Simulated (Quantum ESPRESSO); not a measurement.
# KZnF3 (cubic perovskite type): gap and tunnelling decay against the lattice constant, part 2 of 4

Aim: the equilibrium lattice constant of KZnF3 (cubic perovskite type), and how gap and tunnelling decay along [001] change around it.

Quantum ESPRESSO 7.5; plane-wave DFT, PBE, GBRV ultrasoft pseudopotentials.

So far: The starting structure; Self-consistent run, a = 3.93 Å.

### Step 3. Complex bands with pwcond.x, a = 3.93 Å

Level of this step: complex band structure by pwcond; plane-wave DFT, PBE, GBRV ultrasoft pseudopotentials (Quantum ESPRESSO).

ikind = 0 solves one period of the crystal for all kz, real and complex, at each energy and k across. ewind and epsproj trim the two-dimensional plane-wave basis; nz1 sets the subslabs.

Contents of a0.cbs.in:

```
&inputcond
  outdir = './out'
  prefixl = 'a0.scf'
  band_file = 'a0.cbs'
  ikind = 0
  ewind = 4.0
  epsproj = 1e-05
  nz1 = 7
  energy0 = 9.45
  denergy = -0.35
/
3
  0.00000000 0.00000000 1.00000000
  0.50000000 0.00000000 1.00000000
  0.50000000 0.50000000 1.00000000
31
```

On the command line:

```
OMP_NUM_THREADS=1 mpirun -n 2 pwcond.x -in a0.cbs.in > a0.cbs.out
```

The log of the run:

```text
[banner, memory and clock lines left out]
Program PWCOND v.7.5 starts

          URL

     ./out/a0.scf.save/

     IMPORTANT: XC functional enforced from input :
     Exchange-correlation= PBE
                           (   1   4   3   4   0   0   0)
     Any further DFT definition will be discarded
     Please, verify this is what you really want

     Reading collected, re-writing distributed wavefunctions

===== INPUT FILE containing the left lead =====

     GEOMETRY:

     lattice parameter (alat)  =       7.4266  a.u.
     the volume                =     409.6135 (a.u.)^3
     the cross section         =      55.1547 (a.u.)^2
     l of the unit cell        =       1.0000 (alat)
     number of atoms/cell      =            5
     number of atomic types    =            3

     crystal axes: (cart. coord. in units of alat)
               a(1) = (  1.0000  0.0000  0.0000 )
               a(2) = (  0.0000  1.0000  0.0000 )
               a(3) = (  0.0000  0.0000  1.0000 )

   Cartesian axes

     site n.     atom                  positions (alat units)
          1        K      tau(  1)=(  0.0000  0.0000  1.0000  )
          2        F      tau(  2)=(  0.5000  0.5000  1.0000  )
          3        Zn     tau(  3)=(  0.5000  0.5000  0.5000  )
          4        F      tau(  4)=(  0.5000  0.0000  0.5000  )
          5        F      tau(  5)=(  0.0000  0.5000  0.5000  )

     nr1s                      =           30
     nr2s                      =           30
     nr3s                      =           30
     nr1sx                     =           30
     nr2sx                     =           30
     nr3sx                     =           30
     nr1                       =           36
     nr2                       =           36
     nr3                       =           36
     nr1x                      =           36
     nr2x                      =           36
     nr3x                      =           36

 _______________________________
  Radii of nonlocal spheres:

     type       ibeta     ang. mom.          radius (alat units)
       K          1         0                    0.2727
       K          2         0                    0.2727
       K          3         1                    0.2727
       K          4         1                    0.2727
       K          5         2                    0.2727
       K          6         2                    0.2727
       F          1         0                    0.1901
       F          2         0                    0.1901
       F          3         1                    0.1901
       F          4         1                    0.1901
       Zn         1         0                    0.2451
       Zn         2         0                    0.2451
       Zn         3         1                    0.2451
       Zn         4         1                    0.2451
       Zn         5         2                    0.2451
       Zn         6         2                    0.2451
----- General information -----

----- Complex band structure calculation -----

     nrx                       =           30
     nry                       =           30
     nz1                       =            7

     energy0               =         9.4E+00
     denergy               =        -3.5E-01
     nenergy               =         31
     ecut2d                =         4.0E+01
     ewind                 =         4.0E+00
     epsproj               =         1.0E-05

     number of k_|| points=    3
                       cryst. coord.
        k(    1) = (   0.0000000   0.0000000), wk =   0.3333333
        k(    2) = (   0.5000000   0.0000000), wk =   0.3333333
        k(    3) = (   0.5000000   0.5000000), wk =   0.3333333
----- Information about left lead -----

     nocros                   =           26
     noins                    =           34
     norb                     =           86
     norbf                    =           86
     nrz                      =           30

      iorb      type   ibeta   ang. mom.   m       position (alat)
        1        1       1        0        1   taunew(   1)=(  0.0000  0.0000  0.0000)
        2        1       2        0        1   taunew(   2)=(  0.0000  0.0000  0.0000)
        3        1       3        1        1   taunew(   3)=(  0.0000  0.0000  0.0000)
        4        1       3        1        2   taunew(   4)=(  0.0000  0.0000  0.0000)
        5        1       3        1        3   taunew(   5)=(  0.0000  0.0000  0.0000)
        6        1       4        1        1   taunew(   6)=(  0.0000  0.0000  0.0000)
        7        1       4        1        2   taunew(   7)=(  0.0000  0.0000  0.0000)
        8        1       4        1        3   taunew(   8)=(  0.0000  0.0000  0.0000)
        9        1       5        2        1   taunew(   9)=(  0.0000  0.0000  0.0000)
       10        1       5        2        2   taunew(  10)=(  0.0000  0.0000  0.0000)
       11        1       5        2        3   taunew(  11)=(  0.0000  0.0000  0.0000)
       12        1       5        2        4   taunew(  12)=(  0.0000  0.0000  0.0000)
       13        1       5        2        5   taunew(  13)=(  0.0000  0.0000  0.0000)
       14        1       6        2        1   taunew(  14)=(  0.0000  0.0000  0.0000)
       15        1       6        2        2   taunew(  15)=(  0.0000  0.0000  0.0000)
       16        1       6        2        3   taunew(  16)=(  0.0000  0.0000  0.0000)
       17        1       6        2        4   taunew(  17)=(  0.0000  0.0000  0.0000)
       18        1       6        2        5   taunew(  18)=(  0.0000  0.0000  0.0000)
       19        2       1        0        1   taunew(  19)=(  0.5000  0.5000  0.0000)
       20        2       2        0        1   taunew(  20)=(  0.5000  0.5000  0.0000)
       21        2       3        1        1   taunew(  21)=(  0.5000  0.5000  0.0000)
       22        2       3        1        2   taunew(  22)=(  0.5000  0.5000  0.0000)
       23        2       3        1        3   taunew(  23)=(  0.5000  0.5000  0.0000)
       24        2       4        1        1   taunew(  24)=(  0.5000  0.5000  0.0000)
       25        2       4        1        2   taunew(  25)=(  0.5000  0.5000  0.0000)
       26        2       4        1        3   taunew(  26)=(  0.5000  0.5000  0.0000)
       27        3       1        0        1   taunew(  27)=(  0.5000  0.5000  0.5000)
       28        3       2        0        1   taunew(  28)=(  0.5000  0.5000  0.5000)
       29        3       3        1        1   taunew(  29)=(  0.5000  0.5000  0.5000)
       30        3       3        1        2   taunew(  30)=(  0.5000  0.5000  0.5000)
       31        3       3        1        3   taunew(  31)=(  0.5000  0.5000  0.5000)
       32        3       4        1        1   taunew(  32)=(  0.5000  0.5000  0.5000)
       33        3       4        1        2   taunew(  33)=(  0.5000  0.5000  0.5000)
       34        3       4        1        3   taunew(  34)=(  0.5000  0.5000  0.5000)
       35        3       5        2        1   taunew(  35)=(  0.5000  0.5000  0.5000)
       36        3       5        2        2   taunew(  36)=(  0.5000  0.5000  0.5000)
       37        3       5        2        3   taunew(  37)=(  0.5000  0.5000  0.5000)
       38        3       5        2        4   taunew(  38)=(  0.5000  0.5000  0.5000)
       39        3       5        2        5   taunew(  39)=(  0.5000  0.5000  0.5000)
       40        3       6        2        1   taunew(  40)=(  0.5000  0.5000  0.5000)
       41        3       6        2        2   taunew(  41)=(  0.5000  0.5000  0.5000)
       42        3       6        2        3   taunew(  42)=(  0.5000  0.5000  0.5000)
       43        3       6        2        4   taunew(  43)=(  0.5000  0.5000  0.5000)
       44        3       6        2        5   taunew(  44)=(  0.5000  0.5000  0.5000)
       45        2       1        0        1   taunew(  45)=(  0.5000  0.0000  0.5000)
       46        2       2        0        1   taunew(  46)=(  0.5000  0.0000  0.5000)
       47        2       3        1        1   taunew(  47)=(  0.5000  0.0000  0.5000)
       48        2       3        1        2   taunew(  48)=(  0.5000  0.0000  0.5000)
       49        2       3        1        3   taunew(  49)=(  0.5000  0.0000  0.5000)
       50        2       4        1        1   taunew(  50)=(  0.5000  0.0000  0.5000)
       51        2       4        1        2   taunew(  51)=(  0.5000  0.0000  0.5000)
       52        2       4        1        3   taunew(  52)=(  0.5000  0.0000  0.5000)
       53        2       1        0        1   taunew(  53)=(  0.0000  0.5000  0.5000)
       54        2       2        0        1   taunew(  54)=(  0.0000  0.5000  0.5000)
       55        2       3        1        1   taunew(  55)=(  0.0000  0.5000  0.5000)
       56        2       3        1        2   taunew(  56)=(  0.0000  0.5000  0.5000)
       57        2       3        1        3   taunew(  57)=(  0.0000  0.5000  0.5000)
       58        2       4        1        1   taunew(  58)=(  0.0000  0.5000  0.5000)
       59        2       4        1        2   taunew(  59)=(  0.0000  0.5000  0.5000)
       60        2       4        1        3   taunew(  60)=(  0.0000  0.5000  0.5000)
       61        1       1        0        1   taunew(  61)=(  0.0000  0.0000  1.0000)
       62        1       2        0        1   taunew(  62)=(  0.0000  0.0000  1.0000)
       63        1       3        1        1   taunew(  63)=(  0.0000  0.0000  1.0000)
       64        1       3        1        2   taunew(  64)=(  0.0000  0.0000  1.0000)
       65        1       3        1        3   taunew(  65)=(  0.0000  0.0000  1.0000)
       66        1       4        1        1   taunew(  66)=(  0.0000  0.0000  1.0000)
       67        1       4        1        2   taunew(  67)=(  0.0000  0.0000  1.0000)
       68        1       4        1        3   taunew(  68)=(  0.0000  0.0000  1.0000)
       69        1       5        2        1   taunew(  69)=(  0.0000  0.0000  1.0000)
       70        1       5        2        2   taunew(  70)=(  0.0000  0.0000  1.0000)
       71        1       5        2        3   taunew(  71)=(  0.0000  0.0000  1.0000)
       72        1       5        2        4   taunew(  72)=(  0.0000  0.0000  1.0000)
       73        1       5        2        5   taunew(  73)=(  0.0000  0.0000  1.0000)
       74        1       6        2        1   taunew(  74)=(  0.0000  0.0000  1.0000)
       75        1       6        2        2   taunew(  75)=(  0.0000  0.0000  1.0000)
       76        1       6        2        3   taunew(  76)=(  0.0000  0.0000  1.0000)
       77        1       6        2        4   taunew(  77)=(  0.0000  0.0000  1.0000)
       78        1       6        2        5   taunew(  78)=(  0.0000  0.0000  1.0000)
       79        2       1        0        1   taunew(  79)=(  0.5000  0.5000  1.0000)
       80        2       2        0        1   taunew(  80)=(  0.5000  0.5000  1.0000)
       81        2       3        1        1   taunew(  81)=(  0.5000  0.5000  1.0000)
       82        2       3        1        2   taunew(  82)=(  0.5000  0.5000  1.0000)
       83        2       3        1        3   taunew(  83)=(  0.5000  0.5000  1.0000)
       84        2       4        1        1   taunew(  84)=(  0.5000  0.5000  1.0000)
       85        2       4        1        2   taunew(  85)=(  0.5000  0.5000  1.0000)
       86        2       4        1        3   taunew(  86)=(  0.5000  0.5000  1.0000)
 ngper, shell number =          177          27
 ngper, n2d =          177         124
---  E-Ef =    9.4500000  k =    0.0000000   0.0000000
---  ie =          1  ik =          1
 Nchannels of the left tip =            0
 Right moving states:
   k1(2pi/a)   k2(2pi/a)   E-Ef (eV)
 Left moving states:
   k1(2pi/a)   k2(2pi/a)   E-Ef (eV)

---  E-Ef =    9.1000000  k =    0.0000000   0.0000000
---  ie =          2  ik =          1
 Nchannels of the left tip =            1
 Right moving states:
   k1(2pi/a)   k2(2pi/a)   E-Ef (eV)
   0.3311244  -0.0000000   9.1000000
 Left moving states:
   k1(2pi/a)   k2(2pi/a)   E-Ef (eV)
  -0.3311244  -0.0000000   9.1000000
[... further energies and points left out ...]
---  E-Ef =   -0.7000000  k =    0.5000000   0.5000000
---  ie =         30  ik =          3
 Nchannels of the left tip =            1
 Right moving states:
   k1(2pi/a)   k2(2pi/a)   E-Ef (eV)
   0.2969654  -0.0000000  -0.7000000
 Left moving states:
   k1(2pi/a)   k2(2pi/a)   E-Ef (eV)
  -0.2969654  -0.0000000  -0.7000000

---  E-Ef =   -1.0500000  k =    0.5000000   0.5000000
---  ie =         31  ik =          3
 Nchannels of the left tip =            1
 Right moving states:
   k1(2pi/a)   k2(2pi/a)   E-Ef (eV)
   0.2464893  -0.0000000  -1.0500000
 Left moving states:
   k1(2pi/a)   k2(2pi/a)   E-Ef (eV)
  -0.2464893  -0.0000000  -1.0500000

Note: The following floating-point exceptions are signalling: IEEE_UNDERFLOW_FLAG IEEE_DENORMAL
Note: The following floating-point exceptions are signalling: IEEE_UNDERFLOW_FLAG IEEE_DENORMAL
```

Wall time 1.8 min (2 MPI ranks of Intel Xeon Platinum 8259CL at 2.50GHz (Skylake/Cascade Lake), shared host); peak memory 0.17 GiB; 3.6 min of CPU time.

K across = (0, 0) in the cell's reciprocal vectors; values within 0.0025 1/Å of each other count once, columns are sorted by size at each energy, a dash where no further value was kept. Im kz of the slowest decaying states against energy, zero at the highest filled level of the SCF mesh:

```csv
energy (eV),decay 1 (Å⁻¹),decay 2 (Å⁻¹),decay 3 (Å⁻¹)
-1.05,0.508,0.531,0.734
0.00,0.546,0.818,0.883
1.05,0.512,0.839,0.97
2.10,0.441,0.834,0.898
3.15,0.321,0.809,0.825
3.85,0.171,0.775,0.782
4.90,0.693,0.725,0.904
5.95,0.595,0.643,0.821
7.00,0.465,0.516,0.724
8.05,0.115,0.231,0.26
9.10,0.174,0.387,0.769
```

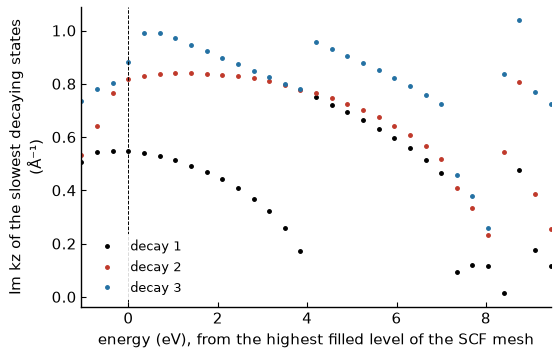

Im kz of the slowest decaying states against energy.

K across = (1/2, 0) in the cell's reciprocal vectors; values within 0.0025 1/Å of each other count once, columns are sorted by size at each energy, a dash where no further value was kept. Im kz of the slowest decaying states against energy, zero at the highest filled level of the SCF mesh:

```csv
energy (eV),decay 1 (Å⁻¹),decay 2 (Å⁻¹),decay 3 (Å⁻¹)
-1.05,0.544,0.766,0.82
-0.35,0.666,0.898,0.912
0.00,0.712,0.918,0.965
0.35,0.264,0.75,0.93
0.70,0.369,0.784,0.937
1.40,0.517,0.837,0.936
2.10,0.637,0.878,0.92
2.80,0.757,0.894,0.908
3.15,0.826,0.876,0.92
3.85,0.835,0.938,1.06
4.55,0.784,0.931,0.95
5.25,0.723,0.747,0.94
5.60,0.657,0.689,0.907
6.30,0.468,0.61,0.833
7.00,0.165,0.511,0.747
7.70,0.373,0.64,0.836
8.05,0.27,0.575,0.788
8.75,0.194,0.403,0.673
9.45,0.33,0.489,0.816
```

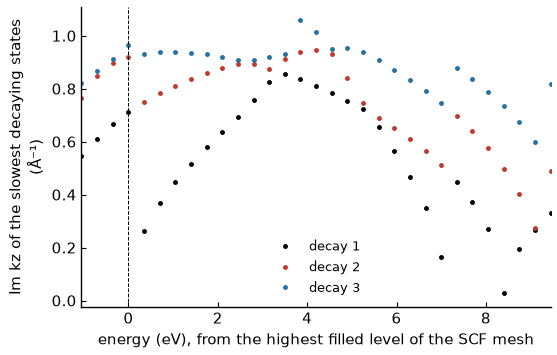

Im kz of the slowest decaying states against energy.

K across = (1/2, 1/2) in the cell's reciprocal vectors; values within 0.0025 1/Å of each other count once, columns are sorted by size at each energy, a dash where no further value was kept. The Im kz of the slowest decaying states by energy, zero at the highest filled level of the SCF mesh:

```csv
energy (eV),decay 1 (Å⁻¹),decay 2 (Å⁻¹),decay 3 (Å⁻¹)
-1.05,0.496,0.747,1.07
-0.35,0.604,0.844,1.16
0.00,0.522,0.641,0.88
0.35,0.215,0.671,0.911
0.70,0.3,0.694,0.938
1.40,0.412,0.727,0.984
2.10,0.489,0.743,1.02
2.80,0.548,0.747,1.05
3.15,0.572,0.744,1.06
3.85,0.612,0.729,1.07
4.55,0.642,0.701,1.08
5.25,0.66,1.00,1.07
5.60,0.634,0.665,0.961
6.30,0.567,0.661,0.876
7.00,0.475,0.629,0.787
7.70,0.338,0.543,0.69
8.05,0.228,0.439,0.637
8.75,0.515,0.561,0.94
9.45,0.353,0.6,0.886
```

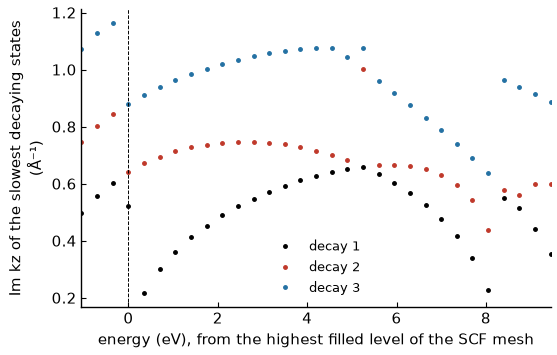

Im kz of the slowest decaying states against energy.

### Step 4. SCF with pw.x, a = 4.055 Å

Contents of a1.scf.in:

```
&control
  prefix = 'a1.scf'
  outdir = './out'
  pseudo_dir = './pseudo'
  calculation = 'scf'
  tprnfor = .true.
/
&system
  ibrav = 0
  nat = 5
  ntyp = 3
  ecutwfc = 40
  ecutrho = 200
  occupations = 'fixed'
  nbnd = 29
/
&electrons
  conv_thr = 1e-09
  mixing_beta = 0.6
  electron_maxstep = 120
/
ATOMIC_SPECIES
  K   39.0983  k_pbe_v1.4.uspp.F.UPF
  F   18.9984  f_pbe_v1.4.uspp.F.UPF
  Zn  65.3800  zn_pbe_v1.uspp.F.UPF
CELL_PARAMETERS angstrom
  4.05500000000000 0.00000000000000 0.00000000000000
  0.00000000000000 4.05500000000000 0.00000000000000
  0.00000000000000 0.00000000000000 4.05500000000000
ATOMIC_POSITIONS crystal
  K   0.000000000000 0.000000000000 0.000000000000
  F   0.500000000000 0.500000000000 0.000000000000
  Zn  0.500000000000 0.500000000000 0.500000000000
  F   0.500000000000 0.000000000000 0.500000000000
  F   0.000000000000 0.500000000000 0.500000000000
K_POINTS automatic
  6 6 6 0 0 0
```

On the command line:

```
OMP_NUM_THREADS=1 mpirun -n 2 pw.x -nk 2 -in a1.scf.in > a1.scf.out
```

The log of the run:

```text
[banner, memory and clock lines left out]
Program PWSCF v.7.5 starts
[...]
Message from routine setup:
[...]
number of electrons       =        50.00
     number of Kohn-Sham states=           29
     kinetic-energy cutoff     =      40.0000  Ry
     charge density cutoff     =     200.0000  Ry
[...]
number of k points=    20
[...]
Dense  grid:    21559 G-vectors     FFT dimensions: (  36,  36,  36)
[...]
Starting wfcs are   33 randomized atomic wfcs
[...]
estimated scf accuracy    <       0.74281769 Ry
[...]
estimated scf accuracy    <       0.57830112 Ry
[...]
estimated scf accuracy    <       0.00789010 Ry
[...]
estimated scf accuracy    <       0.00374531 Ry
[...]
estimated scf accuracy    <       0.00055926 Ry
[...]
estimated scf accuracy    <       0.00008987 Ry
[...]
estimated scf accuracy    <       0.00000014 Ry
[...]
estimated scf accuracy    <       0.00000008 Ry
[...]
estimated scf accuracy    <       0.00000001 Ry
[...]
highest occupied, lowest unoccupied level (ev):     4.7454    8.5888
!    total energy              =    -664.84982090 Ry
     estimated scf accuracy    <          5.5E-11 Ry
[...]
one-electron contribution =    -551.90943707 Ry
     hartree contribution      =     298.56808613 Ry
     xc contribution           =     -79.70491421 Ry
     ewald contribution        =    -331.80355575 Ry
     convergence has been achieved in  10 iterations
[...]
Total force =     0.000000     Total SCF correction =     0.000000
[...]
```

It took 11 s on 2 MPI ranks; peak memory 0.22 GiB; 22 s of CPU time.

This step gave:

- free energy: -9045.7426 eV
- valence top, on the run's zero: 4.745 eV
- conduction bottom, on the run's zero: 8.589 eV
- gap by band count: 3.843 eV

(Continued in part 3 of 4.)

[Logs are printed without paths, hosts, clocks, repeated set-up lines and the standing remarks that a program may print on its own settings, such as how far it seeks lower states.]

[Hosts, paths, dates, database ids (printed as entryN), source tags and the programs' standing remarks are cut or masked in the printed files.]

[Maps of the electrostatic potential energy from the unnamed code leave out the sawtooth potential of an applied field or a dipole correction, so their vacuum need not be flat; planar profiles and work functions include it.]
